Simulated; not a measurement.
## Run report: AlPH₄F₂, nudged elastic band

The run: nudged elastic band of AlPH₄F₂. Method and program: RHF/def2-SVP.

One setting was made poor on purpose. It belongs to a series of runs on one base structure; here: band between the two ends. Figures and captions count atoms from 1; the log counts them from 0 in places.

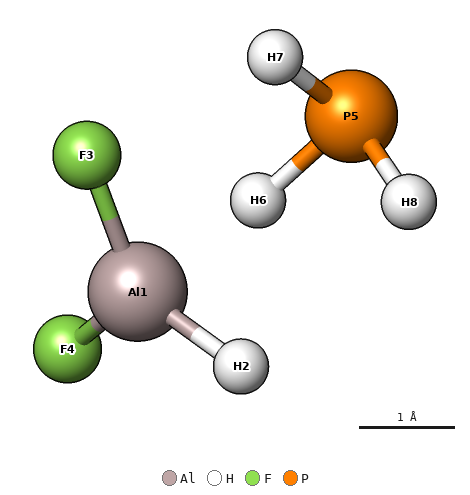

Fig. 1: The starting structure (ball-and-stick view, seen at a tilt; atoms are numbered from 1 in the order of the input). Sticks mark near contacts. Bond lengths as drawn: Al–F 1.64 Å, Al–H 1.55 Å and H–P 1.41 Å.

**Input file**
```yaml
crystal:
  periodic: [false, false, false]
  atoms:
    - { symbol: Al, position_ang: [0.023327, 0.3026, -0.022973] }
    - { symbol: H, position_ang: [-0.144003, 0.950476, 1.376291] }
    - { symbol: F, position_ang: [1.504812, 0.111869, -0.710387] }
    - { symbol: F, position_ang: [-1.276893, -0.139509, -0.927165] }
    - { symbol: P, position_ang: [0.249749, -3.231455, 1.138765] }
    - { symbol: H, position_ang: [-0.773716, -2.763209, 0.283707] }
    - { symbol: H, position_ang: [1.304803, -2.560391, 0.479429] }
    - { symbol: H, position_ang: [0.059621, -2.248281, 2.138333] }
basis:
  gaussian: { orbitals: def2-SVP }
hamiltonian:
  xc: hf
neb:
  order_check: false
  images: 7
  f_tol: 0.05
  max_iterations: 60
  initial_path: linear
  final_atoms:
    - { symbol: Al, position_ang: [0.04820565, -0.76826568, -0.05980487] }
    - { symbol: H, position_ang: [0.19181216, 0.58075065, 1.98249869] }
    - { symbol: F, position_ang: [1.34666533, 0.22721003, -0.25836268] }
    - { symbol: F, position_ang: [-1.42099177, -0.19247279, -0.52647787] }
    - { symbol: P, position_ang: [0.28672879, -2.9424933, 0.70132334] }
    - { symbol: H, position_ang: [-0.55913157, -3.52631586, -0.2679787] }
    - { symbol: H, position_ang: [1.50498647, -3.1958745, 0.03238231] }
    - { symbol: H, position_ang: [-0.45057507, 0.23956144, 2.15241977] }
```

Machine: 1 thread of Arm Neoverse V1, 24 GiB of memory available, shared host.

Command:
```bash
dft run input.yaml --threads 1 --pin off --max-ram 2048MiB --backend cpu --events-out ev --progress --plain --runs-dir out
```

**Log**
```
Engine: dft, aarch64-unknown-linux-gnu
Functional definition: HF
  exchange = exact_x
  correlation = 0
839 factors; integrals over basis functions are off by at most 4.0e-4 eV
mean field evaluation 1: about -21320.8655 eV, gradient 3.9e1 eV
mean field evaluation 2: about -21320.8974 eV, gradient 3.9e1 eV
mean field evaluation 4: about -21324.1476 eV, gradient 2.3e0 eV
mean field evaluation 8: about -21324.1913 eV, gradient 1.1e-1 eV
mean field -21324.19141022 eV, -783.6495802693 hartree, gradient 3.6e-5 eV, S^2 0.000000; 0 other end points of the search recorded, 0 dependent functions left out
the calculation of the forces begins
reference -21324.19141022 eV, -783.6495802693 hartree; 25, 25 occupied and 59, 59 virtual orbitals, 839 factors
841 factors; integrals over basis functions are off by at most 5.9e-4 eV
mean field evaluation 16: about -21324.0983 eV, gradient 2.2e0 eV
mean field -21324.14002203 eV, -783.6476917884 hartree, gradient 2.8e-5 eV, S^2 0.000000; 0 other end points of the search recorded, 0 dependent functions left out
[... from here on the field's lines of each further geometry are left out, up to the last ...]
NEB iter   1: max|band force component| = 7.327e0 eV/Å  barrier→ = 5.7680 eV  barrier← = 5.7166 eV  Δτ_max = 0.2000 Å  (306 SCF iters)
NEB iter   2: max|band force component| = 5.343e0 eV/Å  barrier→ = 3.8222 eV  barrier← = 3.7708 eV  Δτ_max = 0.2000 Å  (228 SCF iters)
NEB iter   3: max|band force component| = 5.074e0 eV/Å  barrier→ = 2.6690 eV  barrier← = 2.6176 eV  Δτ_max = 0.1032 Å  (225 SCF iters)
NEB iter   4: max|band force component| = 1.942e0 eV/Å  barrier→ = 2.2601 eV  barrier← = 2.2088 eV  Δτ_max = 0.1014 Å  (212 SCF iters)
NEB iter   5: max|band force component| = 2.603e0 eV/Å  barrier→ = 2.1325 eV  barrier← = 2.0812 eV  Δτ_max = 0.0509 Å  (217 SCF iters)
NEB iter   6: max|band force component| = 8.702e-1 eV/Å  barrier→ = 2.0938 eV  barrier← = 2.0424 eV  Δτ_max = 0.1032 Å  (218 SCF iters)
NEB iter   7: max|band force component| = 5.639e-1 eV/Å  barrier→ = 2.0152 eV  barrier← = 1.9638 eV  Δτ_max = 0.0998 Å  (221 SCF iters)
NEB iter   8: max|band force component| = 1.740e0 eV/Å  barrier→ = 2.0261 eV  barrier← = 1.9747 eV  Δτ_max = 0.0505 Å  (214 SCF iters)
NEB iter   9: max|band force component| = 5.122e-1 eV/Å  barrier→ = 2.0189 eV  barrier← = 1.9675 eV  Δτ_max = 0.1024 Å  (223 SCF iters)
NEB iter  10: max|band force component| = 9.262e-1 eV/Å  barrier→ = 2.0249 eV  barrier← = 1.9735 eV  Δτ_max = 0.0502 Å  (221 SCF iters)
NEB iter  11: max|band force component| = 4.795e-1 eV/Å  barrier→ = 2.0140 eV  barrier← = 1.9626 eV  CI = image 4  Δτ_max = 0.0523 Å  (220 SCF iters)
NEB iter  12: max|band force component| = 1.007e-1 eV/Å  barrier→ = 2.0191 eV  barrier← = 1.9677 eV  CI = image 4  Δτ_max = 0.0969 Å  (222 SCF iters)
NEB iter  13: max|band force component| = 3.488e0 eV/Å  barrier→ = 2.0185 eV  barrier← = 1.9671 eV  CI = image 4  Δτ_max = 0.0342 Å  (226 SCF iters)
NEB iter  14: max|band force component| = 1.894e0 eV/Å  barrier→ = 2.0179 eV  barrier← = 1.9665 eV  CI = image 4  Δτ_max = 0.0989 Å  (228 SCF iters)
NEB iter  15: max|band force component| = 1.054e0 eV/Å  barrier→ = 2.0176 eV  barrier← = 1.9662 eV  CI = image 4  Δτ_max = 0.1002 Å  (220 SCF iters)
NEB iter  16: max|band force component| = 4.783e-1 eV/Å  barrier→ = 2.0175 eV  barrier← = 1.9661 eV  CI = image 4  Δτ_max = 0.1997 Å  (219 SCF iters)
NEB iter  17: max|band force component| = 1.518e0 eV/Å  barrier→ = 2.0174 eV  barrier← = 1.9660 eV  CI = image 4  Δτ_max = 0.0990 Å  (223 SCF iters)
NEB iter  18: max|band force component| = 6.184e-1 eV/Å  barrier→ = 2.0173 eV  barrier← = 1.9659 eV  CI = image 4  Δτ_max = 0.1987 Å  (223 SCF iters)
NEB iter  19: max|band force component| = 3.102e0 eV/Å  barrier→ = 2.0173 eV  barrier← = 1.9659 eV  CI = image 4  Δτ_max = 0.0990 Å  (215 SCF iters)
NEB iter  20: max|band force component| = 4.291e-1 eV/Å  barrier→ = 2.0173 eV  barrier← = 1.9659 eV  CI = image 4  Δτ_max = 0.1989 Å  (201 SCF iters)
NEB iter  21: max|band force component| = 6.003e-1 eV/Å  barrier→ = 2.0173 eV  barrier← = 1.9659 eV  CI = image 4  Δτ_max = 0.0989 Å  (190 SCF iters)
NEB iter  22: max|band force component| = 7.607e-1 eV/Å  barrier→ = 2.0173 eV  barrier← = 1.9659 eV  CI = image 4  Δτ_max = 0.0498 Å  (198 SCF iters)
NEB iter  23: max|band force component| = 3.698e-1 eV/Å  barrier→ = 2.0173 eV  barrier← = 1.9659 eV  CI = image 4  Δτ_max = 0.0985 Å  (193 SCF iters)
NEB iter  24: max|band force component| = 1.439e-1 eV/Å  barrier→ = 2.0173 eV  barrier← = 1.9659 eV  CI = image 4  Δτ_max = 0.1961 Å  (212 SCF iters)
NEB iter  25: max|band force component| = 4.558e-1 eV/Å  barrier→ = 2.0173 eV  barrier← = 1.9659 eV  CI = image 4  Δτ_max = 0.0998 Å  (208 SCF iters)
NEB iter  26: max|band force component| = 7.200e-1 eV/Å  barrier→ = 2.0173 eV  barrier← = 1.9659 eV  CI = image 4  Δτ_max = 0.0494 Å  (198 SCF iters)
NEB iter  27: max|band force component| = 3.530e-1 eV/Å  barrier→ = 2.0173 eV  barrier← = 1.9659 eV  CI = image 4  Δτ_max = 0.0247 Å  (186 SCF iters)
NEB iter  28: max|band force component| = 2.448e-1 eV/Å  barrier→ = 2.0173 eV  barrier← = 1.9659 eV  CI = image 4  Δτ_max = 0.0497 Å  (188 SCF iters)
NEB iter  29: max|band force component| = 1.171e-1 eV/Å  barrier→ = 2.0173 eV  barrier← = 1.9659 eV  CI = image 4  Δτ_max = 0.0997 Å  (187 SCF iters)
NEB iter  30: max|band force component| = 8.816e-1 eV/Å  barrier→ = 2.0173 eV  barrier← = 1.9659 eV  CI = image 4  Δτ_max = 0.0493 Å  (186 SCF iters)
NEB iter  31: max|band force component| = 2.197e-1 eV/Å  barrier→ = 2.0173 eV  barrier← = 1.9659 eV  CI = image 4  Δτ_max = 0.0968 Å  (183 SCF iters)
NEB iter  32: max|band force component| = 7.625e-1 eV/Å  barrier→ = 2.0173 eV  barrier← = 1.9659 eV  CI = image 4  Δτ_max = 0.0496 Å  (187 SCF iters)
NEB iter  33: max|band force component| = 4.965e-1 eV/Å  barrier→ = 2.0173 eV  barrier← = 1.9659 eV  CI = image 4  Δτ_max = 0.0996 Å  (187 SCF iters)
NEB iter  34: max|band force component| = 6.159e-1 eV/Å  barrier→ = 2.0173 eV  barrier← = 1.9659 eV  CI = image 4  Δτ_max = 0.0495 Å  (181 SCF iters)
NEB iter  35: max|band force component| = 1.678e-1 eV/Å  barrier→ = 2.0173 eV  barrier← = 1.9659 eV  CI = image 4  Δτ_max = 0.0711 Å  (184 SCF iters)
NEB iter  36: max|band force component| = 2.121e-1 eV/Å  barrier→ = 2.0173 eV  barrier← = 1.9659 eV  CI = image 4  Δτ_max = 0.0360 Å  (182 SCF iters)
NEB iter  37: max|band force component| = 3.774e-1 eV/Å  barrier→ = 2.0173 eV  barrier← = 1.9659 eV  CI = image 4  Δτ_max = 0.0179 Å  (177 SCF iters)
NEB iter  38: max|band force component| = 1.275e-1 eV/Å  barrier→ = 2.0173 eV  barrier← = 1.9659 eV  CI = image 4  Δτ_max = 0.0107 Å  (167 SCF iters)
the calculation of the forces begins
reference -21324.12555589 eV, -783.6471601676 hartree; 25, 25 occupied and 59, 59 virtual orbitals, 841 factors
841 factors; integrals over basis functions are off by at most 1.2e-3 eV
mean field -21322.17409105 eV, -783.5754451573 hartree, gradient 1.0e-5 eV, S^2 0.000000; 1 other end points of the search recorded, 0 dependent functions left out
the calculation of the forces begins
reference -21322.17409105 eV, -783.5754451573 hartree; 25, 25 occupied and 59, 59 virtual orbitals, 841 factors
NEB iter  39: max|band force component| = 2.680e-2 eV/Å  barrier→ = 2.0173 eV  barrier← = 1.9659 eV  CI = image 4  Δτ_max = 0.0000 Å  (444 SCF iters)
```

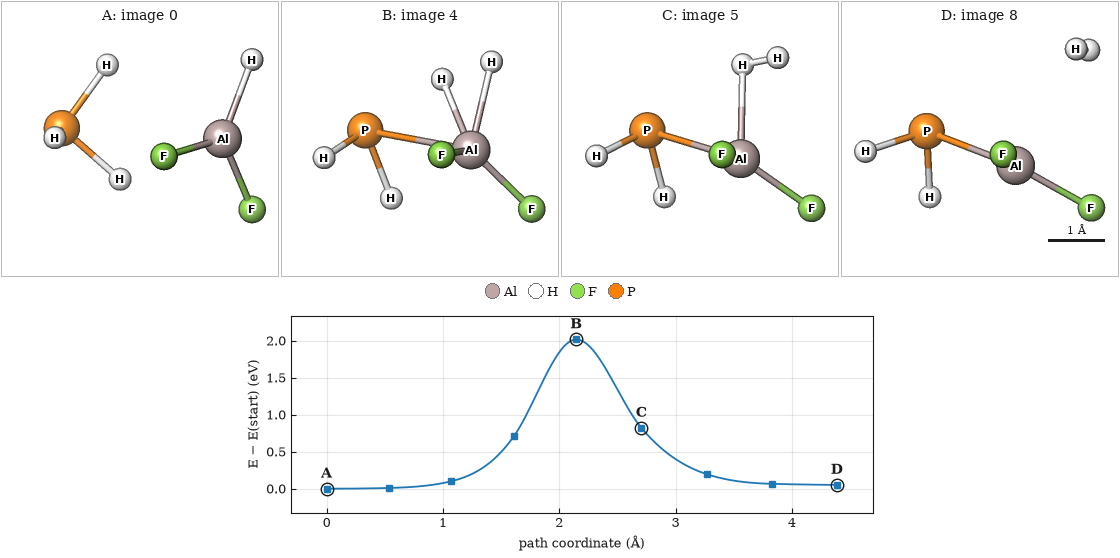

Fig. 2: Images of the last band (counted from 0; ball-and-stick, seen at a tilt) above the energy along the path; the line is a cubic interpolation that uses the forces. The highest image is number 4, 2.017 eV above the start and 1.966 eV above the end (the climbing image); the end lies 0.051 eV above the start. The path is 4.39 Å long. The band converged in 39 iterations.

```
Total energy: -21322.17409105 eV, -783.5754451573 hartree
Atom 0 at     0.033086    -0.318215     0.174656 Å, force     0.000018    -0.000001    -0.000007 eV/Å
Atom 1 at    -0.124845    -0.026788     1.842166 Å, force    -0.000002     0.000003     0.000010 eV/Å
Atom 2 at     1.453948     0.263630    -0.413492 Å, force     0.000001     0.000002    -0.000005 eV/Å
Atom 3 at    -1.385674    -0.082110    -0.622017 Å, force    -0.000012     0.000002    -0.000004 eV/Å
Atom 4 at     0.267162    -2.722614     0.973762 Å, force    -0.000006     0.000004     0.000000 eV/Å
Atom 5 at    -0.714481    -2.927960    -0.021110 Å, force     0.000001     0.000000     0.000002 eV/Å
Atom 6 at     1.402115    -2.670245     0.134299 Å, force     0.000003     0.000000    -0.000001 eV/Å
Atom 7 at     0.016389    -1.093598     1.687736 Å, force    -0.000004    -0.000011     0.000006 eV/Å
Dipole moment:     0.009394    -0.242973     0.274881 e Å
this run last wrote the band of iteration 39 to [file]
```

**The last band as extended XYZ (Å, eV, eV/Å)**
```
8
Properties=species:S:1:pos:R:3:forces:R:3 image=0 energy=-21324.19141
Al    0.0233    0.3026   -0.0230    0.0000   0.0041   0.0077
H    -0.1440    0.9505    1.3763    0.0003  -0.0031  -0.0060
F     1.5048    0.1119   -0.7104   -0.0006  -0.0007  -0.0004
F    -1.2769   -0.1395   -0.9272    0.0002  -0.0008  -0.0012
P     0.2497   -3.2315    1.1388    0.0009  -0.0007   0.0013
H    -0.7737   -2.7632    0.2837   -0.0008   0.0013   0.0002
H     1.3048   -2.5604    0.4794   -0.0005   0.0003   0.0000
H     0.0596   -2.2483    2.1383    0.0004  -0.0005  -0.0017
8
Properties=species:S:1:pos:R:3:forces:R:3 image=1 energy=-21324.18157
Al    0.0184    0.2591    0.1153   -0.0084   0.0089  -0.0101
H    -0.1700    0.8918    1.5184    0.0034   0.0269  -0.0105
F     1.5074    0.0941   -0.5644   -0.0007   0.0078   0.0021
F    -1.2706   -0.1614   -0.8167    0.0027   0.0069   0.0007
P     0.2384   -3.1522    1.1295    0.0006  -0.0151  -0.0036
H    -0.7723   -2.8694    0.1846    0.0012  -0.0021   0.0020
H     1.3102   -2.6953    0.3315    0.0003  -0.0013   0.0018
H     0.0862   -1.9447    1.8578    0.0010  -0.0320   0.0177
8
Properties=species:S:1:pos:R:3:forces:R:3 image=2 energy=-21324.09019
Al    0.0153    0.1029    0.2088   -0.0189   0.1801   0.0374
H    -0.1457    0.6075    1.6655   -0.0196   0.2413  -0.0269
F     1.4898    0.0745   -0.5250   -0.0009  -0.0258  -0.0208
F    -1.2987   -0.1890   -0.7405    0.0071  -0.0261  -0.0227
P     0.2372   -2.9806    1.1148    0.0141  -0.1504  -0.0109
H    -0.7537   -2.8591    0.1176    0.0058   0.0010   0.0034
H     1.3287   -2.6648    0.2781   -0.0050   0.0002   0.0012
H     0.0748   -1.6693    1.6368    0.0175  -0.2202   0.0394
8
Properties=species:S:1:pos:R:3:forces:R:3 image=3 energy=-21323.48380
Al    0.0230   -0.0916    0.2237   -0.1359   1.0598   0.3611
H    -0.1244    0.2236    1.7552   -0.0767   0.8850  -0.1929
F     1.4878    0.1584   -0.4878   -0.0087  -0.1989  -0.1396
F    -1.3404   -0.1329   -0.7001    0.0691  -0.1908  -0.1339
P     0.2371   -2.8006    1.0892    0.0234  -0.4246   0.2721
H    -0.7440   -2.8633    0.0711    0.0197   0.2833   0.1583
H     1.3499   -2.6477    0.2283   -0.1000   0.2710   0.1494
H     0.0587   -1.4239    1.5766    0.2091  -1.6848  -0.4746
8
Properties=species:S:1:pos:R:3:forces:R:3 image=4 energy=-21322.17409
Al    0.0331   -0.3182    0.1747    0.0000   0.0000   0.0000
H    -0.1248   -0.0268    1.8422    0.0000   0.0000   0.0000
F     1.4539    0.2636   -0.4135    0.0000   0.0000   0.0000
F    -1.3857   -0.0821   -0.6220    0.0000   0.0000   0.0000
P     0.2672   -2.7226    0.9738    0.0000   0.0000   0.0000
H    -0.7145   -2.9280   -0.0211    0.0000   0.0000   0.0000
H     1.4021   -2.6702    0.1343    0.0000   0.0000   0.0000
H     0.0164   -1.0936    1.6877    0.0000   0.0000   0.0000
8
Properties=species:S:1:pos:R:3:forces:R:3 image=5 energy=-21323.37001
Al    0.0463   -0.5062    0.0675    0.1326  -0.6875  -0.4791
H    -0.1537   -0.0374    1.9802   -0.0444   0.1371   0.3552
F     1.3839    0.3685   -0.3315   -0.0908   0.1611   0.1671
F    -1.4173   -0.0368   -0.5250    0.0183   0.1769   0.1746
P     0.3150   -2.7127    0.7983    0.0204   0.0728  -0.4480
H    -0.6593   -3.0803   -0.1444    0.0593  -0.5243  -0.2715
H     1.4711   -2.7721    0.0027    0.1281  -0.5144  -0.2667
H    -0.0383   -0.8010    1.9082   -0.2235   1.1783   0.7684
8
Properties=species:S:1:pos:R:3:forces:R:3 image=6 energy=-21323.99437
Al    0.0414   -0.5670    0.0018    0.0163  -0.0668  -0.0820
H    -0.2051    0.1283    2.0993   -0.0396   0.2051   0.0829
F     1.3119    0.4521   -0.2457   -0.0227   0.0311   0.0561
F    -1.4524   -0.0127   -0.4166    0.0045   0.0356   0.0578
P     0.3730   -2.7668    0.6214    0.0163  -0.0495  -0.1296
H    -0.5697   -3.2783   -0.2926    0.0487  -0.1890  -0.1034
H     1.5330   -2.9248   -0.1626    0.0283  -0.1924  -0.1047
H    -0.0844   -0.6086    2.1511   -0.0518   0.2259   0.2229
8
Properties=species:S:1:pos:R:3:forces:R:3 image=7 energy=-21324.12556
Al    0.0316   -0.6421   -0.0026    0.0005  -0.0078  -0.0012
H    -0.1750    0.3526    2.1807    0.0041   0.0241   0.0060
F     1.2619    0.4432   -0.1481   -0.0014  -0.0036   0.0082
F    -1.4828   -0.0875   -0.3342   -0.0003  -0.0054   0.0054
P     0.4222   -2.8746    0.4751    0.0019  -0.0108  -0.0120
H    -0.4923   -3.3959   -0.4660    0.0044  -0.0111  -0.0146
H     1.5824   -3.0035   -0.3194    0.0022  -0.0108  -0.0120
H    -0.2003   -0.3701    2.3706   -0.0114   0.0253   0.0202
8
Properties=species:S:1:pos:R:3:forces:R:3 image=8 energy=-21324.14002
Al   -0.0136   -0.6999    0.0175    0.0182   0.0011  -0.0079
H     0.1306    0.3273    2.2391    0.0093   0.0144   0.0016
F     1.1893    0.4230   -0.0739   -0.0009  -0.0051  -0.0048
F    -1.5466   -0.1889   -0.2936   -0.0095   0.0062   0.0113
P     0.4368   -2.9362    0.4171    0.0028   0.0023   0.0041
H    -0.4102   -3.4356   -0.5973   -0.0008  -0.0017  -0.0035
H     1.6342   -2.9774   -0.3316    0.0019  -0.0064  -0.0026
H    -0.4728   -0.0903    2.3788   -0.0209  -0.0107   0.0018
```

**Summary**

| quantity | value |
| --- | --- |
| outcome | converged |
| highest image above the start | 2.017 eV |
| highest image above the end | 1.966 eV |
| wall time | 5 min |
| peak memory | 0.15 GiB |

**Notes**

A deliberately poor setting: straight start. Whether the highest image is a saddle point, and of what order, was not checked.
